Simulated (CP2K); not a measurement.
# KBr (SMILES [K][Br]) at B3LYP/def2-TZVPP

Aim: the energy change on altering one bond length of KBr at B3LYP/def2-TZVPP, from 2 runs. 

Program for the calculation: CP2K 2026.2.

2 further runs of the same task are left out: 2 that didn't finish.

### Step 1. Starting point

The species is KBr (2 atoms), meant as a singlet with charge 0. SMILES: `[K][Br]`. The shape is that of a PBE0-D4/def2-TZVP optimisation.

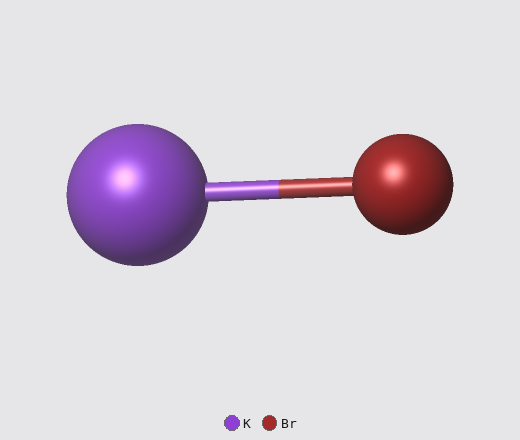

The structure, seen from a chosen angle (potassium purple, bromine red).

### Step 2. A single-point energy at B3LYP/def2-TZVPP

The input, molecule.inp:

```
&GLOBAL
    PROJECT molecule
    RUN_TYPE ENERGY
    PRINT_LEVEL MEDIUM
&END GLOBAL

&FORCE_EVAL
    METHOD QS
    &DFT
        BASIS_SET_FILE_NAME ./def2_tzvpp.basis
        POTENTIAL_FILE_NAME POTENTIAL
        &QS
            METHOD GAPW
            EPS_DEFAULT 1.0E-10
        &END QS
        &MGRID
            CUTOFF 280
            REL_CUTOFF 50
            NGRIDS 4
        &END MGRID
        &POISSON
            PERIODIC NONE
            POISSON_SOLVER MULTIPOLE
        &END POISSON
        &SCF
            SCF_GUESS ATOMIC
            EPS_SCF 1.0E-07
            MAX_SCF 80
            ADDED_MOS 10
            &DIAGONALIZATION
                ALGORITHM STANDARD
            &END DIAGONALIZATION
            &MIXING
                METHOD DIRECT_P_MIXING
                ALPHA 0.4
            &END MIXING
        &END SCF
        &XC
            &XC_FUNCTIONAL
                &HYB_GGA_XC_B3LYP
                &END HYB_GGA_XC_B3LYP
            &END XC_FUNCTIONAL
            &HF
                FRACTION 0.2
                &SCREENING
                    EPS_SCHWARZ 1.0E-10
                &END SCREENING
                &MEMORY
                    MAX_MEMORY 1050
                &END MEMORY
            &END HF
        &END XC
        &PRINT
            &MOMENTS
                PERIODIC F
                REFERENCE COM
                MAX_MOMENT 1
            &END MOMENTS
            &MO ON
                ENERGIES T
                OCCUPATION_NUMBERS T
                NDIGITS 6
                &EACH
                    QS_SCF 0
                &END EACH
                ADD_LAST NUMERIC
            &END MO
            &LOWDIN ON
            &END LOWDIN
            &HIRSHFELD OFF
            &END HIRSHFELD
        &END PRINT
    &END DFT
    &SUBSYS
        &CELL
            ABC 11.8 10.3 10.6
            PERIODIC NONE
        &END CELL
        &COORD
            K      7.112250     4.720400     5.911350
            Br     4.687750     5.579600     4.688650
        &END COORD
        &KIND K
            BASIS_SET def2-TZVPP
            POTENTIAL ALL
            LEBEDEV_GRID 194
            RADIAL_GRID 100
        &END KIND
        &KIND Br
            BASIS_SET def2-TZVPP
            POTENTIAL ALL
            LEBEDEV_GRID 194
            RADIAL_GRID 100
        &END KIND
    &END SUBSYS
&END FORCE_EVAL
```

Command:

```
$ OMP_NUM_THREADS=1 cp2k.psmp -i molecule.inp > molecule.out 2>&1
```

Output:

```text
CP2K| version string:                                       CP2K version 2026.2
[...]
 GLOBAL| Method name                                                        CP2K
[...]
 GLOBAL| Run type                                                         ENERGY
[...]
 DFT| Spin restricted Kohn-Sham (RKS) calculation                            RKS
 DFT| Multiplicity                                                             1
[...]
 DFT| Charge                                                                   0
[...]
 FUNCTIONAL| HYB_GGA_XC_B3LYP:
[...]
 QS| Method:                                                                GAPW
[...]
 QS| Density cutoff [a.u.]:                                                140.0
[...]
 QS| Relative density cutoff [a.u.]:                                        25.0
[...]
                             - Atoms:                                          2
[...]
                             - Spherical basis functions:                     81
[...]
 Number of electrons:                                                         54
[...]
     1 P_Mix/Diag. 0.40E+00   10.6     0.76016454     -3174.1125196681 -3.17E+03
[...]
    14 DIIS/Diag.  0.48E-07    2.1     0.00000001     -3174.2075922420 -5.46E-12
  *** SCF run converged in    14 steps ***
[...]
  Overlap energy of the core charge distribution:               0.00000000000001
  Self energy of the core charge distribution:               -945.72278942192656
  Core Hamiltonian energy:                                  -2430.54619720529536
  Hartree energy:                                             115.52458738870379
  Exchange-correlation energy:                                -16.68116346639826
  Hartree-Fock Exchange energy:                               -24.47150611354255
[...]
                     Mulliken Population Analysis
 #  Atom  Element  Kind  Atomic population                           Net charge
       1     K        1         18.284730                              0.715270
       2     Br       2         35.715270                             -0.715270
 # Total charge                             54.000000                  0.000000
[...]
  Dipole moment [Debye]
    X=  0.9000663E+01 Y= -0.3211769E+01 Z=  0.4562551E+01  Total=     10.5898191
 ENERGY| Total FORCE_EVAL ( QS ) energy [hartree]          -3174.207592241989460
[...]
```

Run time: 38 s. Hardware: 1 thread of Arm Neoverse V1, shared host; peak memory 0.76 GiB.

### Step 3. The distorted shape

The input, run.inp:

```
&global
    project run
    run_type ENERGY
    print_level MEDIUM
&end global
&force_eval
    method Quickstep
    &dft
        basis_set_file_name ./def2_tzvpp.basis
        potential_file_name POTENTIAL
        charge 0
        multiplicity 1
        &qs
            method GAPW
            eps_default 1.0E-10
        &end qs
        &mgrid
            cutoff 280
            rel_cutoff 50
            ngrids 4
        &end mgrid
        &poisson
            periodic NONE
            poisson_solver MULTIPOLE
        &end poisson
        &scf
            scf_guess ATOMIC
            eps_scf 1.0E-07
            max_scf 100
            added_mos 10
            &diagonalization
                algorithm STANDARD
            &end diagonalization
            &mixing
                method DIRECT_P_MIXING
                alpha 0.4
            &end mixing
        &end scf
        &xc
            &xc_functional
                &hyb_gga_xc_b3lyp
                &end hyb_gga_xc_b3lyp
            &end xc_functional
            &hf
                fraction 0.2
                &screening
                    eps_schwarz 1.0E-10
                    screen_on_initial_p F
                &end screening
                &interaction_potential
                    potential_type COULOMB
                &end interaction_potential
                &memory
                    max_memory 1050
                &end memory
            &end hf
        &end xc
        &print
            &moments
                periodic F
                reference COM
                max_moment 1
            &end moments
            &mo ON
                energies T
                occupation_numbers T
                ndigits 6
                &each
                    qs_scf 0
                &end each
                add_last NUMERIC
            &end mo
            &lowdin ON
            &end lowdin
            &hirshfeld OFF
            &end hirshfeld
            &mo_molden ON
                ndigits 8
            &end mo_molden
        &end print
    &end dft
    &subsys
        &cell
            abc [angstrom] 12.2 10.4 10.8
            periodic NONE
        &end cell
        &coord
            K      1.590706    -0.588591     0.796821
            Br    -1.197500     0.399500    -0.609300
        &end coord
        &topology
            &center_coordinates
            &end center_coordinates
        &end topology
        &kind K
            basis_set def2-TZVPP
            potential ALL
            lebedev_grid 194
            radial_grid 100
        &end kind
        &kind Br
            basis_set def2-TZVPP
            potential ALL
            lebedev_grid 194
            radial_grid 100
        &end kind
    &end subsys
&end force_eval
```

Command:

```
$ OMP_NUM_THREADS=1 cp2k.psmp -i run.inp -o run.out
```

Output:

```text
CP2K| version string:                                       CP2K version 2026.2
[...]
 GLOBAL| Method name                                                        CP2K
[...]
 GLOBAL| Run type                                                         ENERGY
[...]
 DFT| Spin restricted Kohn-Sham (RKS) calculation                            RKS
 DFT| Multiplicity                                                             1
[...]
 DFT| Charge                                                                   0
[...]
 FUNCTIONAL| HYB_GGA_XC_B3LYP:
[...]
 QS| Method:                                                                GAPW
[...]
 QS| Density cutoff [a.u.]:                                                140.0
[...]
 QS| Relative density cutoff [a.u.]:                                        25.0
[...]
                             - Atoms:                                          2
[...]
                             - Spherical basis functions:                     81
[...]
 Number of electrons:                                                         54
[...]
     1 P_Mix/Diag. 0.40E+00   10.5     0.76002695     -3174.0679175262 -3.17E+03
[...]
    14 DIIS/Diag.  0.14E-06    2.3     0.00000009     -3174.1992944409 -4.55E-13
  *** SCF run converged in    14 steps ***
[...]
  Overlap energy of the core charge distribution:               0.00000000000000
  Self energy of the core charge distribution:               -945.72278942192656
  Core Hamiltonian energy:                                  -2430.61626069867816
  Hartree energy:                                             115.58478191623674
  Exchange-correlation energy:                                -16.65840019545836
  Hartree-Fock Exchange energy:                               -24.46650445280204
[...]
                     Mulliken Population Analysis
 #  Atom  Element  Kind  Atomic population                           Net charge
       1     K        1         18.263326                              0.736674
       2     Br       2         35.736674                             -0.736674
 # Total charge                             54.000000                  0.000000
[...]
  Dipole moment [Debye]
    X=  0.1070434E+02 Y= -0.3821428E+01 Z=  0.5427052E+01  Total=     12.5951977
 ENERGY| Total FORCE_EVAL ( QS ) energy [hartree]          -3174.199294440937138
[...]
```

Wall time 41 s (1 thread of Arm Neoverse V1, shared host); peak memory 0.84 GiB.

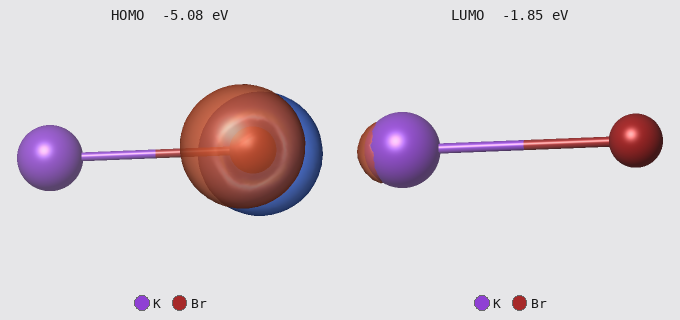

Frontier orbitals of this run, surfaces at ±0.2 Å^-3/2.

### Step 4. What came out

Level: B3LYP/def2-TZVPP.

```
                                                          quantity           value
                                         first shape: total energy  -3174.20759 Eh
                                        first shape: dipole moment         10.59 D
                                          first shape: HOMO energy        -5.50 eV
                                          first shape: LUMO energy        -1.52 eV
                                        first shape: HOMO–LUMO gap         3.98 eV
                                     distorted shape: total energy  -3174.19929 Eh
                                    distorted shape: dipole moment         12.60 D
                                      distorted shape: HOMO energy        -5.08 eV
                                      distorted shape: LUMO energy        -1.85 eV
                                    distorted shape: HOMO–LUMO gap         3.23 eV
energy change with the K1–Br2 bond stretched from 2.848 to 3.275 Å        0.226 eV
```

In words: With the K1–Br2 bond stretched from 2.848 to 3.275 Å the energy rises by 0.23 eV (21.8 kJ/mol). The first shape isn't relaxed at this level, so the change isn't measured from a minimum.
